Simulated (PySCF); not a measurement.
**One shape, several levels: C3H5N (isocyanoethane)**

Wanted: a comparison of 6 runs (B3LYP/6-31G*, B2PLYP/cc-pVDZ, M06-2X/cc-pVDZ, PBE/cc-pVDZ, TPSS/cc-pVDZ, revPBE/cc-pVDZ) of C3H5N (isocyanoethane). The job is set up through a Python script.

Program for the calculation: PySCF 2.14.0.

2 further runs of the same task are left out: 2 set aside as unsound or not needed.

### 1 The structure to begin with

C3H5N has 9 atoms, charge 0, and is taken as a singlet. SMILES: `[C-]#[N+]CC`. Geometry: relaxed at GFN2-xTB.

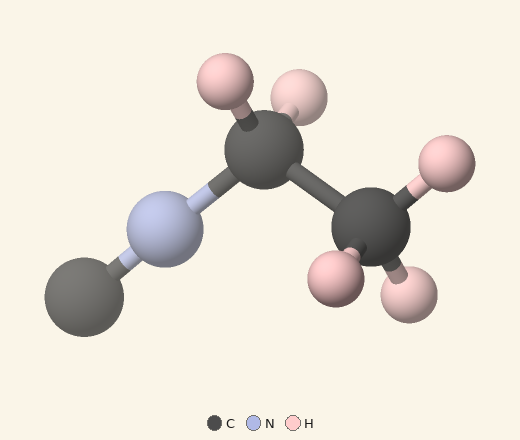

The structure, seen from a chosen angle (carbon dark grey, nitrogen light blue, hydrogen pink).

### 2 A single-point energy at B3LYP/6-31G(d) (spherical functions) (run 1)

input.py reads:

```python
# isocyanoethane
from pyscf import gto, dft

mol = gto.M(
    atom='''
C      2.293636     0.066707    -4.251827
N      1.606267     0.476362    -2.206690
C      0.734707     0.922923     0.252354
C     -1.367651    -0.925210     0.948907
H      2.336854     0.720175     1.547875
H      0.046997     2.873347     0.346651
H     -0.681889    -2.860157     0.846843
H     -2.952659    -0.725050    -0.344762
H     -2.016243    -0.549098     2.860611
''',
    max_memory=1860,
    verbose=4,
    unit='bohr',
    charge=0,
    basis='6-31g*',
)

mf = dft.RKS(mol)
mf.xc = 'b3lyp'
mf.conv_tol = 1e-10
mf.grids.level = 5
mf.kernel()
if not mf.converged:
    mf = mf.newton().run(mf.mo_coeff, mf.mo_occ)

e_tot = mf.e_tot
print('Final energy', e_tot)
```

The run is started by

```
$ OMP_NUM_THREADS=1 python input.py
```

What it wrote:

```text
PySCF version 2.14.0

[... 77 lines left out ...]
converged SCF energy = -172.02808594363
Final energy -172.0280859436299
```

It took 13 s on 1 thread of Arm Neoverse V2, shared host; peak memory 0.34 GiB.

### 3 A single-point energy at B2PLYP/cc-pVDZ (run 2)

run.py reads:

```python
# isocyanoethane
from pyscf import gto, dft, mp

mol = gto.Mole()
mol.atom = '''
C      1.213740     0.035300    -2.249970
N      0.850000     0.252080    -1.167730
C      0.388790     0.488390     0.133540
C     -0.723730    -0.489600     0.502140
H      1.236610     0.381100     0.819100
H      0.024870     1.520510     0.183440
H     -0.360840    -1.513530     0.448130
H     -1.562480    -0.383680    -0.182440
H     -1.066950    -0.290570     1.513770
'''
mol.verbose = 4
mol.charge = 0
mol.max_memory = 1860
mol.basis = 'cc-pvdz'
mol.build()

mf = dft.RKS(mol, xc='0.53*HF + 0.47*B88, 0.73*LYP')
mf.conv_tol = 1e-10
mf.grids.level = 5
mf.kernel()
if not mf.converged:
    mf = mf.newton().run(mf.mo_coeff, mf.mo_occ)

pt = mp.MP2(mf, frozen=4).run()
e_tot = mf.e_tot + 0.27 * pt.e_corr
print('PT2 part  %.8f' % (0.27 * pt.e_corr))
print(f'total energy: {e_tot:.8f} hartree')
```

The run is started by

```
$ OMP_NUM_THREADS=1 python run.py
```

What it wrote:

```text
PySCF version 2.14.0

[... 79 lines left out ...]
converged SCF energy = -171.668338627016
[... 1 line left out ...]
******** <class 'pyscf.mp.mp2.RMP2'> ********
nocc = 11, nmo = 77
frozen orbitals 4
E(RMP2) = -172.350901014857  E_corr = -0.682562387841009
E(SCS-RMP2) = -172.343112682736  E_corr = -0.674774055719394
E_corr(same-spin) = -0.166500934257481
E_corr(oppo-spin) = -0.516061453583528
PT2 part  -0.18429184
total energy: -171.85263047 hartree
```

Run time: 17 s. Hardware: 1 thread of Arm Neoverse V2, shared host; peak memory 0.4 GiB.

### 4 A single-point energy at M06-2X/cc-pVDZ (run 3)

input.py reads:

```python
# isocyanoethane
from pyscf import gto, dft

mol = gto.M(
    atom='''
C    1.213740   0.035300  -2.249970
N    0.850000   0.252080  -1.167730
C    0.388790   0.488390   0.133540
C   -0.723730  -0.489600   0.502140
H    1.236610   0.381100   0.819100
H    0.024870   1.520510   0.183440
H   -0.360840  -1.513530   0.448130
H   -1.562480  -0.383680  -0.182440
H   -1.066950  -0.290570   1.513770
''',
    spin=0,
    max_memory=1860,
    charge=0,
    verbose=4,
    basis='cc-pvdz',
)

ks = dft.RKS(mol, xc='m06-2x')
ks.grids.level = 5
ks.conv_tol = 1e-10
ks.kernel()
if not ks.converged:
    ks = ks.newton().run(ks.mo_coeff, ks.mo_occ)

e_tot = ks.e_tot
print('E(%s) = %.9f' % ('M06-2X', e_tot))
```

The run is started by

```
$ OMP_NUM_THREADS=1 python input.py
```

What it wrote:

```text
PySCF version 2.14.0

[... 78 lines left out ...]
converged SCF energy = -171.965978051899
E(M06-2X) = -171.965978052
```

It took 34 s on 1 thread of Arm Neoverse V2, shared host; peak memory 0.44 GiB.

Runs 4 to 5 aren't shown in full; the table further down has their settings and results.

### 5 A single-point energy at revPBE/cc-pVDZ (run 6)

calc.py reads:

```python
from pyscf import gto, dft

mol = gto.M(
    atom='''
C    1.213740   0.035300  -2.249970
N    0.850000   0.252080  -1.167730
C    0.388790   0.488390   0.133540
C   -0.723730  -0.489600   0.502140
H    1.236610   0.381100   0.819100
H    0.024870   1.520510   0.183440
H   -0.360840  -1.513530   0.448130
H   -1.562480  -0.383680  -0.182440
H   -1.066950  -0.290570   1.513770
''',
    charge=0,
    basis='cc-pvdz',
    verbose=3,
    max_memory=1860,
)

mf = dft.RKS(mol)
mf.xc = 'revpbe'
mf.conv_tol = 1e-10
mf.grids.level = 5
mf.kernel()
if not mf.converged:
    mf = mf.newton().run(mf.mo_coeff, mf.mo_occ)

e_final = mf.e_tot
print('E = %.10f Eh' % e_final)
```

The run is started by

```
$ OMP_NUM_THREADS=1 python calc.py
```

What it wrote:

```text
converged SCF energy = -171.988045793779
E = -171.9880457938 Eh
```

Run time: 18 s. Hardware: 1 thread of Arm Neoverse V2, shared host; peak memory 0.4 GiB.

### 6 Overview of the runs

```csv
run,level,frozen core orbitals,energy (Eh),dipole moment (D),HOMO energy (eV),LUMO energy (eV),wall time
1,B3LYP/6-31G* (spherical functions),–,-172.028086,3.68,-7.87,1.10,13 s
2,B2PLYP/cc-pVDZ,4,-171.852630,3.73,-9.91,2.36,17 s
3,M06-2X/cc-pVDZ,–,-171.965978,3.81,-9.75,2.05,34 s
4,PBE/cc-pVDZ,–,-171.807059,3.92,-6.60,-0.03,18 s
5,TPSS/cc-pVDZ,–,-172.069890,3.92,-6.87,0.16,34 s
6,revPBE/cc-pVDZ,–,-171.988046,3.90,-6.59,0.04,18 s
```

### 7 Outcome

| quantity | value |
| --- | --- |
| run 6: total energy | -171.98805 Eh |
| run 6: dipole moment | 3.90 D |
| run 6: HOMO energy | -6.59 eV |
| run 6: LUMO energy | 0.04 eV |
| run 6: HOMO–LUMO gap | 6.63 eV |

The dipole moment (its size) runs from 3.68 D (B3LYP/6-31G*) to 3.92 D (PBE/cc-pVDZ). The two ends differ in method and basis. The HOMO–LUMO gap runs from 6.57 eV (PBE/cc-pVDZ) to 12.28 eV (B2PLYP/cc-pVDZ). A double hybrid's value is that of its SCF part. Totals of different functionals can't be ranked against each other. All runs together took 2.2 min, the longest 34 s.
